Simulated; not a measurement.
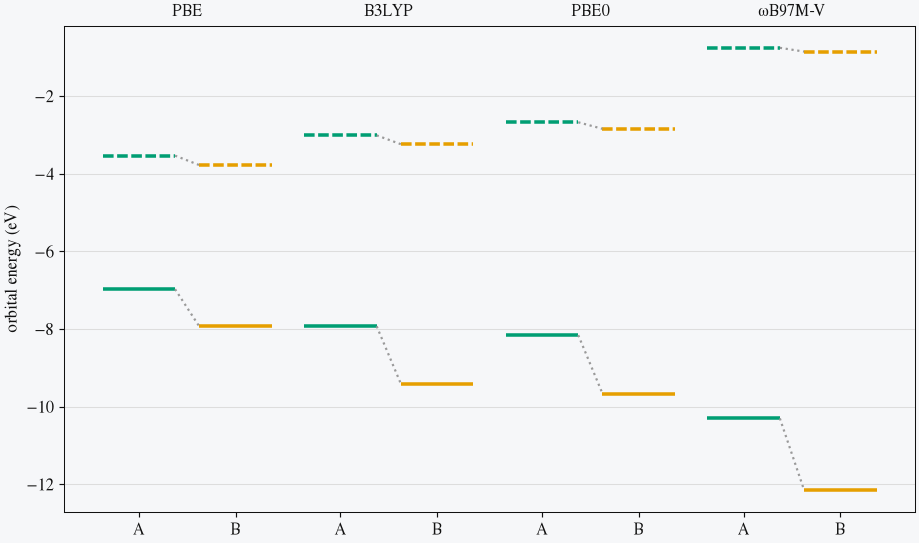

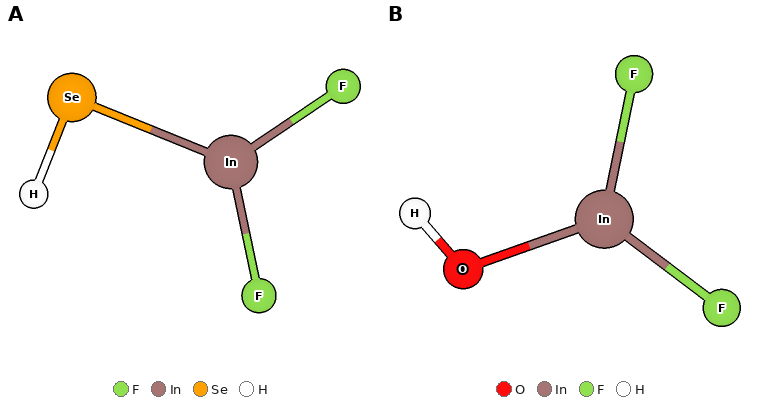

One change: A, InHSeF₂ (SMILES [F][In]([F])[SeH]), becomes B, InHOF₂ (SMILES [OH][In]([F])[F]). SeH on In is replaced by OH. HOMO (solid) and LUMO (dashed) computed in def2-TZVPP at PBE0-D4/def2-TZVP geometries, both minima by their frequencies, gas phase.

What does the change do to HOMO and LUMO?

Answer. PBE: the HOMO falls by 0.96 eV, the LUMO falls by 0.24 eV, and the separation goes from 3.44 to 4.16 eV. B3LYP: the HOMO falls by 1.48 eV, the LUMO falls by 0.23 eV, and the separation goes from 4.92 to 6.17 eV. PBE0: the HOMO falls by 1.51 eV, the LUMO falls by 0.17 eV, and the separation goes from 5.48 to 6.82 eV. ωB97M-V: the HOMO falls by 1.84 eV, the LUMO falls by 0.10 eV, and the separation goes from 9.55 to 11.29 eV.

Do the functionals agree on the effect?

Answer. They agree on the direction for both levels; the HOMO shift lies between −1.84 and −0.96 eV and the LUMO shift between −0.24 and −0.10 eV, while the separations themselves differ by up to 7.1 eV between functionals.

Note: core potentials past krypton; spin-orbit coupling is left out, and with In it can shift these values.
